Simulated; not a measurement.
## Si₂H₄Cl₂: molecular dynamics (part 1 of 3)

The run: molecular dynamics of Si₂H₄Cl₂. Method and program: RKS BHLYP/def2-SVP.

It belongs to a series of runs on one base structure; here: dynamics from the highest image of the converged band. Figures and captions count atoms from 1; the log counts them from 0 in places.

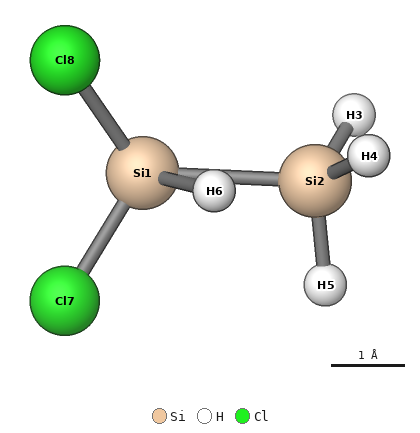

Figure 1. The starting structure (ball-and-stick view, seen at a tilt; atoms are numbered from 1 in the order of the input). Bond lengths as drawn: Cl–Si 2.08 Å, H–Si 1.47 to 1.67 Å and Si–Si 2.39 Å.

Results in brief:

| quantity | value |
| --- | --- |
| outcome | finished |
| mean temperature over the second half | 2092 K |
| trajectory | 200 steps, 100 fs |
| ensemble | nve |
| temperature in the input | 300.0 K |
| time step | 0.5 fs |
| potential energy (last step) | −40853.9389 eV |
| mean-field energy (last step) | −40853.9389 eV |
| largest force (length of the vector) (last step) | 3.974 eV/Å |
| hardware | 2 threads of Arm Neoverse V1, 24 GiB of memory available, shared host |
| wall time | 6.8 min (CPU time 13 min) |
| peak memory | 0.2 GiB |

Remarks:

So short a trajectory is not equilibrated.

Input file:
```yaml
crystal:
  periodic: [false, false, false]
  atoms:
    - { symbol: Si, position_ang: [-0.451353, 0.085879, 0.285789] }
    - { symbol: Si, position_ang: [1.12856, -0.069434, 2.069164] }
    - { symbol: H, position_ang: [0.366572, -0.696824, 3.17516] }
    - { symbol: H, position_ang: [2.422772, -0.793803, 2.017627] }
    - { symbol: H, position_ang: [1.318261, 1.381322, 2.245498] }
    - { symbol: H, position_ang: [1.208437, -0.117053, 0.331378] }
    - { symbol: Cl, position_ang: [-0.340088, 1.768298, -0.928862] }
    - { symbol: Cl, position_ang: [-0.76196, -1.558385, -0.948054] }
basis:
  gaussian: { orbitals: def2-SVP }
hamiltonian:
  xc: { name: BHLYP }
md:
  timestep: 0.5
  n_steps: 200
  ensemble: nve
  temperature: 300.0
  initial_velocities: maxwell_boltzmann
  seed: 8651
```

Launched with:
```bash
dft run input.yaml --threads 2 --pin off --max-ram 3072MiB --backend cpu --events-out ev --progress --plain --runs-dir out
```

Output:
```
Engine: dft, aarch64-unknown-linux-gnu
Functional definition: BHLYP
  parameter a = 0.5
  exchange = (1 - a)*b88_x + a*exact_x
  correlation = lyp_c
913 factors; integrals over basis functions are off by at most 5.9e-4 eV
mean field evaluation 1: about -40852.2773 eV, gradient 1.4e1 eV
mean field evaluation 2: about -40852.5328 eV, gradient 1.1e1 eV
mean field evaluation 4: about -40852.8646 eV, gradient 3.0e-1 eV
mean field evaluation 8: about -40852.8662 eV, gradient 5.1e-3 eV
mean field -40852.86624415 eV, -1501.3151434053 hartree, gradient 2.8e-5 eV, S^2 0.000000; 0 other end points of the search recorded, 0 dependent functions left out
the calculation of the forces begins
reference -40852.86642153 eV, -1501.3151499238 hartree; 33, 33 occupied and 59, 59 virtual orbitals, 913 factors
md step     0: t =     0.00 fs  T =   300.0 K  F+E_penalty+E_count = -40852.86624415 eV  E_kin = 0.232668 eV  conserved = -40852.63357616 eV  (23 SCF iters)
these checks for a lower state are left out or cut short: starts, cluster_reference, orbital_swaps, neighbouring_geometries, increment
913 factors; integrals over basis functions are off by at most 5.9e-4 eV
mean field evaluation 16: about -40852.8608 eV, gradient 6.5e-1 eV
mean field -40852.86338859 eV, -1501.3150384655 hartree, gradient 4.0e-5 eV, S^2 0.000000; 0 other end points of the search recorded, 0 dependent functions left out
the calculation of the forces begins
reference -40852.86356573 eV, -1501.3150449752 hartree; 33, 33 occupied and 59, 59 virtual orbitals, 913 factors
md step     1: t =     0.50 fs  T =   296.3 K  F+E_penalty+E_count = -40852.86338859 eV  E_kin = 0.229835 eV  conserved = -40852.63355320 eV  (23 SCF iters)
[... from here on the SCF iterations and repeated set-up lines of each step are left out, up to the last step ...]
md step     2: t =     1.00 fs  T =   285.7 K  F+E_penalty+E_count = -40852.85507139 eV  E_kin = 0.221591 eV  conserved = -40852.63348067 eV  (23 SCF iters)
md step     3: t =     1.50 fs  T =   269.6 K  F+E_penalty+E_count = -40852.84244129 eV  E_kin = 0.209072 eV  conserved = -40852.63336926 eV  (24 SCF iters)
md step     4: t =     2.00 fs  T =   250.2 K  F+E_penalty+E_count = -40852.82725023 eV  E_kin = 0.194012 eV  conserved = -40852.63323862 eV  (24 SCF iters)
md step     5: t =     2.50 fs  T =   230.1 K  F+E_penalty+E_count = -40852.81154514 eV  E_kin = 0.178431 eV  conserved = -40852.63311439 eV  (24 SCF iters)
md step     6: t =     3.00 fs  T =   211.8 K  F+E_penalty+E_count = -40852.79727528 eV  E_kin = 0.164255 eV  conserved = -40852.63302014 eV  (24 SCF iters)
md step     7: t =     3.50 fs  T =   197.2 K  F+E_penalty+E_count = -40852.78591579 eV  E_kin = 0.152942 eV  conserved = -40852.63297358 eV  (24 SCF iters)
md step     8: t =     4.00 fs  T =   187.2 K  F+E_penalty+E_count = -40852.77819918 eV  E_kin = 0.145219 eV  conserved = -40852.63297983 eV  (24 SCF iters)
md step     9: t =     4.50 fs  T =   181.8 K  F+E_penalty+E_count = -40852.77403467 eV  E_kin = 0.141004 eV  conserved = -40852.63303101 eV  (22 SCF iters)
md step    10: t =     5.00 fs  T =   179.9 K  F+E_penalty+E_count = -40852.77262631 eV  E_kin = 0.139517 eV  conserved = -40852.63310928 eV  (22 SCF iters)
md step    11: t =     5.50 fs  T =   179.9 K  F+E_penalty+E_count = -40852.77274371 eV  E_kin = 0.139550 eV  conserved = -40852.63319330 eV  (24 SCF iters)
md step    12: t =     6.00 fs  T =   180.2 K  F+E_penalty+E_count = -40852.77305540 eV  E_kin = 0.139792 eV  conserved = -40852.63326340 eV  (23 SCF iters)
md step    13: t =     6.50 fs  T =   179.4 K  F+E_penalty+E_count = -40852.77243590 eV  E_kin = 0.139130 eV  conserved = -40852.63330577 eV  (24 SCF iters)
md step    14: t =     7.00 fs  T =   176.5 K  F+E_penalty+E_count = -40852.77018274 eV  E_kin = 0.136868 eV  conserved = -40852.63331523 eV  (23 SCF iters)
md step    15: t =     7.50 fs  T =   171.3 K  F+E_penalty+E_count = -40852.76611353 eV  E_kin = 0.132821 eV  conserved = -40852.63329262 eV  (23 SCF iters)
md step    16: t =     8.00 fs  T =   164.2 K  F+E_penalty+E_count = -40852.76055715 eV  E_kin = 0.127313 eV  conserved = -40852.63324400 eV  (22 SCF iters)
md step    17: t =     8.50 fs  T =   156.1 K  F+E_penalty+E_count = -40852.75426238 eV  E_kin = 0.121083 eV  conserved = -40852.63317898 eV  (23 SCF iters)
md step    18: t =     9.00 fs  T =   148.5 K  F+E_penalty+E_count = -40852.74825270 eV  E_kin = 0.115146 eV  conserved = -40852.63310711 eV  (23 SCF iters)
md step    19: t =     9.50 fs  T =   142.6 K  F+E_penalty+E_count = -40852.74366072 eV  E_kin = 0.110621 eV  conserved = -40852.63303959 eV  (24 SCF iters)
md step    20: t =    10.00 fs  T =   140.0 K  F+E_penalty+E_count = -40852.74155275 eV  E_kin = 0.108566 eV  conserved = -40852.63298658 eV  (23 SCF iters)
md step    21: t =    10.50 fs  T =   141.6 K  F+E_penalty+E_count = -40852.74276647 eV  E_kin = 0.109810 eV  conserved = -40852.63295637 eV  (22 SCF iters)
md step    22: t =    11.00 fs  T =   148.0 K  F+E_penalty+E_count = -40852.74777626 eV  E_kin = 0.114821 eV  conserved = -40852.63295483 eV  (24 SCF iters)
md step    23: t =    11.50 fs  T =   159.4 K  F+E_penalty+E_count = -40852.75660161 eV  E_kin = 0.123618 eV  conserved = -40852.63298390 eV  (22 SCF iters)
md step    24: t =    12.00 fs  T =   175.0 K  F+E_penalty+E_count = -40852.76877697 eV  E_kin = 0.135736 eV  conserved = -40852.63304104 eV  (22 SCF iters)
md step    25: t =    12.50 fs  T =   193.8 K  F+E_penalty+E_count = -40852.78339397 eV  E_kin = 0.150275 eV  conserved = -40852.63311897 eV  (22 SCF iters)
md step    26: t =    13.00 fs  T =   214.1 K  F+E_penalty+E_count = -40852.79921905 eV  E_kin = 0.166013 eV  conserved = -40852.63320619 eV  (22 SCF iters)
md step    27: t =    13.50 fs  T =   234.1 K  F+E_penalty+E_count = -40852.81487675 eV  E_kin = 0.181589 eV  conserved = -40852.63328789 eV  (24 SCF iters)
md step    28: t =    14.00 fs  T =   252.4 K  F+E_penalty+E_count = -40852.82907890 eV  E_kin = 0.195729 eV  conserved = -40852.63335008 eV  (24 SCF iters)
md step    29: t =    14.50 fs  T =   267.5 K  F+E_penalty+E_count = -40852.84085755 eV  E_kin = 0.207478 eV  conserved = -40852.63337930 eV  (25 SCF iters)
md step    30: t =    15.00 fs  T =   279.0 K  F+E_penalty+E_count = -40852.84976797 eV  E_kin = 0.216401 eV  conserved = -40852.63336729 eV  (24 SCF iters)
md step    31: t =    15.50 fs  T =   287.1 K  F+E_penalty+E_count = -40852.85601037 eV  E_kin = 0.222696 eV  conserved = -40852.63331389 eV  (24 SCF iters)
md step    32: t =    16.00 fs  T =   293.0 K  F+E_penalty+E_count = -40852.86043136 eV  E_kin = 0.227204 eV  conserved = -40852.63322765 eV  (24 SCF iters)
md step    33: t =    16.50 fs  T =   298.2 K  F+E_penalty+E_count = -40852.86438755 eV  E_kin = 0.231262 eV  conserved = -40852.63312528 eV  (23 SCF iters)
md step    34: t =    17.00 fs  T =   304.9 K  F+E_penalty+E_count = -40852.86948387 eV  E_kin = 0.236455 eV  conserved = -40852.63302896 eV  (23 SCF iters)
md step    35: t =    17.50 fs  T =   315.0 K  F+E_penalty+E_count = -40852.87723565 eV  E_kin = 0.244277 eV  conserved = -40852.63295902 eV  (23 SCF iters)
md step    36: t =    18.00 fs  T =   329.8 K  F+E_penalty+E_count = -40852.88874477 eV  E_kin = 0.255814 eV  conserved = -40852.63293077 eV  (24 SCF iters)
md step    37: t =    18.50 fs  T =   350.1 K  F+E_penalty+E_count = -40852.90447040 eV  E_kin = 0.271522 eV  conserved = -40852.63294833 eV  (23 SCF iters)
md step    38: t =    19.00 fs  T =   375.4 K  F+E_penalty+E_count = -40852.92416566 eV  E_kin = 0.291161 eV  conserved = -40852.63300454 eV  (24 SCF iters)
md step    39: t =    19.50 fs  T =   404.7 K  F+E_penalty+E_count = -40852.94698907 eV  E_kin = 0.313906 eV  conserved = -40852.63308351 eV  (24 SCF iters)
md step    40: t =    20.00 fs  T =   436.6 K  F+E_penalty+E_count = -40852.97174908 eV  E_kin = 0.338583 eV  conserved = -40852.63316589 eV  (24 SCF iters)
md step    41: t =    20.50 fs  T =   469.3 K  F+E_penalty+E_count = -40852.99720347 eV  E_kin = 0.363969 eV  conserved = -40852.63323439 eV  (24 SCF iters)
md step    42: t =    21.00 fs  T =   501.6 K  F+E_penalty+E_count = -40853.02233178 eV  E_kin = 0.389055 eV  conserved = -40852.63327699 eV  (23 SCF iters)
md step    43: t =    21.50 fs  T =   532.8 K  F+E_penalty+E_count = -40853.04652493 eV  E_kin = 0.413237 eV  conserved = -40852.63328790 eV  (23 SCF iters)
md step    44: t =    22.00 fs  T =   562.7 K  F+E_penalty+E_count = -40853.06967309 eV  E_kin = 0.436404 eV  conserved = -40852.63326915 eV  (23 SCF iters)
md step    45: t =    22.50 fs  T =   591.7 K  F+E_penalty+E_count = -40853.09215192 eV  E_kin = 0.458927 eV  conserved = -40852.63322539 eV  (23 SCF iters)
md step    46: t =    23.00 fs  T =   620.9 K  F+E_penalty+E_count = -40853.11474337 eV  E_kin = 0.481578 eV  conserved = -40852.63316507 eV  (23 SCF iters)
md step    47: t =    23.50 fs  T =   651.7 K  F+E_penalty+E_count = -40853.13850419 eV  E_kin = 0.505407 eV  conserved = -40852.63309697 eV  (23 SCF iters)
md step    48: t =    24.00 fs  T =   685.4 K  F+E_penalty+E_count = -40853.16460924 eV  E_kin = 0.531577 eV  conserved = -40852.63303204 eV  (23 SCF iters)
md step    49: t =    24.50 fs  T =   723.6 K  F+E_penalty+E_count = -40853.19417119 eV  E_kin = 0.561189 eV  conserved = -40852.63298201 eV  (23 SCF iters)
md step    50: t =    25.00 fs  T =   767.3 K  F+E_penalty+E_count = -40853.22804931 eV  E_kin = 0.595090 eV  conserved = -40852.63295916 eV  (23 SCF iters)
md step    51: t =    25.50 fs  T =   817.1 K  F+E_penalty+E_count = -40853.26665776 eV  E_kin = 0.633683 eV  conserved = -40852.63297429 eV  (23 SCF iters)
md step    52: t =    26.00 fs  T =   872.6 K  F+E_penalty+E_count = -40853.30980125 eV  E_kin = 0.676767 eV  conserved = -40852.63303429 eV  (23 SCF iters)
md step    53: t =    26.50 fs  T =   932.8 K  F+E_penalty+E_count = -40853.35657550 eV  E_kin = 0.723436 eV  conserved = -40852.63313942 eV  (23 SCF iters)
md step    54: t =    27.00 fs  T =   995.5 K  F+E_penalty+E_count = -40853.40537354 eV  E_kin = 0.772093 eV  conserved = -40852.63328098 eV  (23 SCF iters)
md step    55: t =    27.50 fs  T =  1058.1 K  F+E_penalty+E_count = -40853.45402697 eV  E_kin = 0.820586 eV  conserved = -40852.63344116 eV  (23 SCF iters)
md step    56: t =    28.00 fs  T =  1117.2 K  F+E_penalty+E_count = -40853.50008474 eV  E_kin = 0.866488 eV  conserved = -40852.63359719 eV  (23 SCF iters)
md step    57: t =    28.50 fs  T =  1170.1 K  F+E_penalty+E_count = -40853.54118584 eV  E_kin = 0.907464 eV  conserved = -40852.63372207 eV  (23 SCF iters)
md step    58: t =    29.00 fs  T =  1214.2 K  F+E_penalty+E_count = -40853.57546856 eV  E_kin = 0.941675 eV  conserved = -40852.63379319 eV  (23 SCF iters)
md step    59: t =    29.50 fs  T =  1248.3 K  F+E_penalty+E_count = -40853.60191863 eV  E_kin = 0.968122 eV  conserved = -40852.63379637 eV  (23 SCF iters)
md step    60: t =    30.00 fs  T =  1272.4 K  F+E_penalty+E_count = -40853.62057929 eV  E_kin = 0.986848 eV  conserved = -40852.63373125 eV  (23 SCF iters)
md step    61: t =    30.50 fs  T =  1288.0 K  F+E_penalty+E_count = -40853.63255881 eV  E_kin = 0.998949 eV  conserved = -40852.63361012 eV  (24 SCF iters)
md step    62: t =    31.00 fs  T =  1297.6 K  F+E_penalty+E_count = -40853.63982765 eV  E_kin = 1.006370 eV  conserved = -40852.63345762 eV  (23 SCF iters)
md step    63: t =    31.50 fs  T =  1304.3 K  F+E_penalty+E_count = -40853.64483654 eV  E_kin = 1.011531 eV  conserved = -40852.63330506 eV  (23 SCF iters)
md step    64: t =    32.00 fs  T =  1311.1 K  F+E_penalty+E_count = -40853.65004155 eV  E_kin = 1.016862 eV  conserved = -40852.63317972 eV  (23 SCF iters)
md step    65: t =    32.50 fs  T =  1320.8 K  F+E_penalty+E_count = -40853.65746341 eV  E_kin = 1.024360 eV  conserved = -40852.63310307 eV  (23 SCF iters)
md step    66: t =    33.00 fs  T =  1334.9 K  F+E_penalty+E_count = -40853.66837172 eV  E_kin = 1.035290 eV  conserved = -40852.63308126 eV  (23 SCF iters)
md step    67: t =    33.50 fs  T =  1354.0 K  F+E_penalty+E_count = -40853.68317840 eV  E_kin = 1.050070 eV  conserved = -40852.63310812 eV  (23 SCF iters)
md step    68: t =    34.00 fs  T =  1377.5 K  F+E_penalty+E_count = -40853.70152744 eV  E_kin = 1.068359 eV  conserved = -40852.63316835 eV  (23 SCF iters)
md step    69: t =    34.50 fs  T =  1404.5 K  F+E_penalty+E_count = -40853.72252597 eV  E_kin = 1.089282 eV  conserved = -40852.63324368 eV  (23 SCF iters)
md step    70: t =    35.00 fs  T =  1433.4 K  F+E_penalty+E_count = -40853.74502613 eV  E_kin = 1.111708 eV  conserved = -40852.63331772 eV  (23 SCF iters)
md step    71: t =    35.50 fs  T =  1462.8 K  F+E_penalty+E_count = -40853.76788059 eV  E_kin = 1.134500 eV  conserved = -40852.63338050 eV  (23 SCF iters)
md step    72: t =    36.00 fs  T =  1491.4 K  F+E_penalty+E_count = -40853.79011980 eV  E_kin = 1.156694 eV  conserved = -40852.63342539 eV  (23 SCF iters)
md step    73: t =    36.50 fs  T =  1518.4 K  F+E_penalty+E_count = -40853.81105792 eV  E_kin = 1.177608 eV  conserved = -40852.63345024 eV  (23 SCF iters)
md step    74: t =    37.00 fs  T =  1543.3 K  F+E_penalty+E_count = -40853.83034180 eV  E_kin = 1.196888 eV  conserved = -40852.63345365 eV  (23 SCF iters)
md step    75: t =    37.50 fs  T =  1566.0 K  F+E_penalty+E_count = -40853.84798187 eV  E_kin = 1.214548 eV  conserved = -40852.63343353 eV  (23 SCF iters)
md step    76: t =    38.00 fs  T =  1587.2 K  F+E_penalty+E_count = -40853.86438525 eV  E_kin = 1.230998 eV  conserved = -40852.63338729 eV  (23 SCF iters)
md step    77: t =    38.50 fs  T =  1608.0 K  F+E_penalty+E_count = -40853.88038883 eV  E_kin = 1.247075 eV  conserved = -40852.63331377 eV  (23 SCF iters)
md step    78: t =    39.00 fs  T =  1629.9 K  F+E_penalty+E_count = -40853.89726483 eV  E_kin = 1.264048 eV  conserved = -40852.63321709 eV  (23 SCF iters)
md step    79: t =    39.50 fs  T =  1655.0 K  F+E_penalty+E_count = -40853.91664673 eV  E_kin = 1.283540 eV  conserved = -40852.63310707 eV  (23 SCF iters)
md step    80: t =    40.00 fs  T =  1685.7 K  F+E_penalty+E_count = -40853.94033970 eV  E_kin = 1.307335 eV  conserved = -40852.63300501 eV  (23 SCF iters)
md step    81: t =    40.50 fs  T =  1724.0 K  F+E_penalty+E_count = -40853.96998618 eV  E_kin = 1.337048 eV  conserved = -40852.63293782 eV  (23 SCF iters)
md step    82: t =    41.00 fs  T =  1771.3 K  F+E_penalty+E_count = -40854.00664306 eV  E_kin = 1.373712 eV  conserved = -40852.63293152 eV  (24 SCF iters)
md step    83: t =    41.50 fs  T =  1827.6 K  F+E_penalty+E_count = -40854.05038047 eV  E_kin = 1.417377 eV  conserved = -40852.63300310 eV  (23 SCF iters)
md step    84: t =    42.00 fs  T =  1891.4 K  F+E_penalty+E_count = -40854.10004590 eV  E_kin = 1.466897 eV  conserved = -40852.63314875 eV  (23 SCF iters)
md step    85: t =    42.50 fs  T =  1959.9 K  F+E_penalty+E_count = -40854.15332814 eV  E_kin = 1.519985 eV  conserved = -40852.63334329 eV  (23 SCF iters)
md step    86: t =    43.00 fs  T =  2029.0 K  F+E_penalty+E_count = -40854.20714730 eV  E_kin = 1.573600 eV  conserved = -40852.63354761 eV  (23 SCF iters)
md step    87: t =    43.50 fs  T =  2094.7 K  F+E_penalty+E_count = -40854.25827610 eV  E_kin = 1.624559 eV  conserved = -40852.63371719 eV  (23 SCF iters)
md step    88: t =    44.00 fs  T =  2153.5 K  F+E_penalty+E_count = -40854.30402286 eV  E_kin = 1.670206 eV  conserved = -40852.63381731 eV  (23 SCF iters)
md step    89: t =    44.50 fs  T =  2203.5 K  F+E_penalty+E_count = -40854.34277073 eV  E_kin = 1.708939 eV  conserved = -40852.63383168 eV  (23 SCF iters)
md step    90: t =    45.00 fs  T =  2244.1 K  F+E_penalty+E_count = -40854.37423481 eV  E_kin = 1.740469 eV  conserved = -40852.63376549 eV  (23 SCF iters)
md step    91: t =    45.50 fs  T =  2276.7 K  F+E_penalty+E_count = -40854.39938934 eV  E_kin = 1.765747 eV  conserved = -40852.63364223 eV  (23 SCF iters)
md step    92: t =    46.00 fs  T =  2303.6 K  F+E_penalty+E_count = -40854.42011315 eV  E_kin = 1.786617 eV  conserved = -40852.63349643 eV  (23 SCF iters)
md step    93: t =    46.50 fs  T =  2327.7 K  F+E_penalty+E_count = -40854.43866692 eV  E_kin = 1.805305 eV  conserved = -40852.63336206 eV  (23 SCF iters)
md step    94: t =    47.00 fs  T =  2351.7 K  F+E_penalty+E_count = -40854.45715464 eV  E_kin = 1.823887 eV  conserved = -40852.63326783 eV  (23 SCF iters)
md step    95: t =    47.50 fs  T =  2377.5 K  F+E_penalty+E_count = -40854.47708800 eV  E_kin = 1.843861 eV  conserved = -40852.63322692 eV  (23 SCF iters)
md step    96: t =    48.00 fs  T =  2405.9 K  F+E_penalty+E_count = -40854.49915886 eV  E_kin = 1.865918 eV  conserved = -40852.63324056 eV  (23 SCF iters)
md step    97: t =    48.50 fs  T =  2436.9 K  F+E_penalty+E_count = -40854.52322239 eV  E_kin = 1.889925 eV  conserved = -40852.63329718 eV  (23 SCF iters)
md step    98: t =    49.00 fs  T =  2469.3 K  F+E_penalty+E_count = -40854.54846262 eV  E_kin = 1.915083 eV  conserved = -40852.63337964 eV  (23 SCF iters)
md step    99: t =    49.50 fs  T =  2501.7 K  F+E_penalty+E_count = -40854.57365019 eV  E_kin = 1.940180 eV  conserved = -40852.63347046 eV  (23 SCF iters)
md step   100: t =    50.00 fs  T =  2532.2 K  F+E_penalty+E_count = -40854.59740906 eV  E_kin = 1.963854 eV  conserved = -40852.63355534 eV  (23 SCF iters)
md step   101: t =    50.50 fs  T =  2559.2 K  F+E_penalty+E_count = -40854.61843360 eV  E_kin = 1.984807 eV  conserved = -40852.63362700 eV  (23 SCF iters)
md step   102: t =    51.00 fs  T =  2581.3 K  F+E_penalty+E_count = -40854.63562578 eV  E_kin = 2.001944 eV  conserved = -40852.63368143 eV  (23 SCF iters)
md step   103: t =    51.50 fs  T =  2597.4 K  F+E_penalty+E_count = -40854.64817121 eV  E_kin = 2.014456 eV  conserved = -40852.63371506 eV  (23 SCF iters)
```
